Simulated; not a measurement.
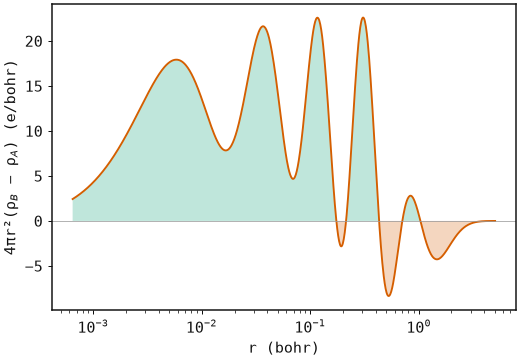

Two nuclei with the same 75 electrons, [Xe] 4f14 5d7 (5d3/2: 4, 5d5/2: 3), were computed: Po⁹⁺; Pt³⁺. The calculation used the in-house radial solver at this level: Dirac Kohn-Sham, PBE, spin-unpolarised, spherical densities, finite nucleus.

The plot shows the radial density of run B less that of run A; on the logarithmic r axis, areas aren't charges.

Assign A and B and describe the change of the density.

Answer. A is Pt³⁺; B is Po⁹⁺. B holds 5.8 electrons more than A where the difference is positive (most at r = 0.31 bohr) and 5.8 electrons fewer where it is negative (most at r = 0.52 bohr), with no net change. The larger nuclear charge draws every shell in.

Two timed runs behind this took 0.19 s of wall time each, on one thread (processor not recorded).
